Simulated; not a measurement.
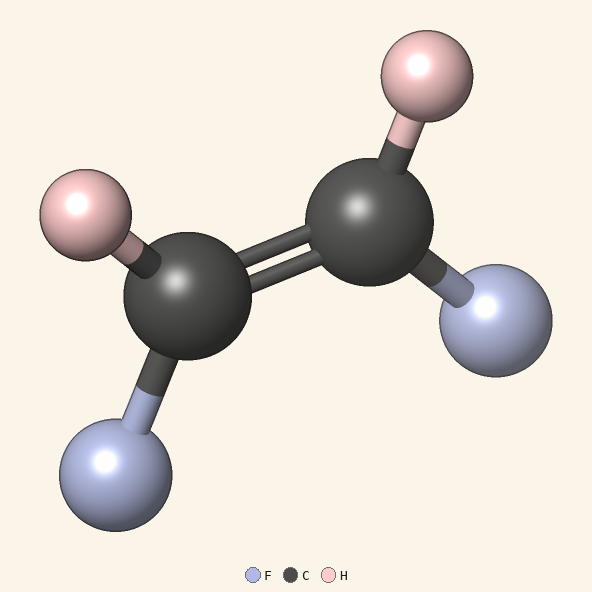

Starting geometry of the run.

The calculation was set up as follows.

```yaml
crystal:
  periodic: [false, false, false]
  atoms:
    - {symbol: F, position_ang: [0.176424, -0.841587, -1.505974]}
    - {symbol: C, position_ang: [0.404458, 0.027007, -0.525398]}
    - {symbol: C, position_ang: [-0.328064, 0.075480, 0.571869]}
    - {symbol: F, position_ang: [-1.355630, -0.740060, 0.788639]}
    - {symbol: H, position_ang: [1.239147, 0.694110, -0.694860]}
    - {symbol: H, position_ang: [-0.136345, 0.785051, 1.365723]}
basis:
  gaussian: {orbitals: "6-31G*"}
hamiltonian: {xc: {name: revPBE}, dispersion: d3bj}
md: {timestep: 1 fs, n_steps: 20, ensemble: nvt_langevin, temperature: 500, initial_velocities: maxwell_boltzmann, friction: 0.01, seed: 587}
```

It was started with:

```sh
dft run in.yaml --threads 4 --pin off --events-out ev --progress --plain --max-ram 10444MiB
```

Output (its end):

```
mean field -7536.17484720 eV, -276.9493174320 hartree, gradient 2.2e-5 eV, S^2 0.000000; 1 other end points of the search recorded, 0 dependent functions left out
the calculation of the forces begins
reference -7536.17486475 eV, -276.9493180769 hartree; 16, 16 occupied and 48, 48 virtual orbitals, 670 factors
md step    20: t =    20.00 fs  T =   245.3 K  F+E_penalty+E_count = -7536.36606573 eV  E_kin = 0.190273 eV  (46 SCF iters, 3 dispersion substeps)
Total energy: -7536.36608328 eV, -276.9563452281 hartree
Atom 0 at     0.226384    -0.760480    -1.548275 Å, force    -0.165568     0.847529     0.580449 eV/Å
Atom 1 at     0.394090     0.168451    -0.541331 Å, force    -0.594754    -1.150441     0.751518 eV/Å
Atom 2 at    -0.280460     0.066930     0.647230 Å, force    -0.641862    -0.893567    -1.216320 eV/Å
Atom 3 at    -1.342316    -0.833265     0.820506 Å, force     1.403634     0.868568    -0.235394 eV/Å
Atom 4 at     1.182332     0.893892    -0.756241 Å, force     0.004917     0.013020     0.178967 eV/Å
Atom 5 at    -0.079905     0.647281     1.545042 Å, force    -0.006367     0.314891    -0.059220 eV/Å
Dipole moment:     0.256252     0.343506     0.156106 e Å
```

The calculation finished and met its thresholds.

The calculation behind this (6 atoms in its input) took 8.5 s (wall time) on 4 threads of Arm Neoverse V1. The host was shared with other jobs. The program was a development build.
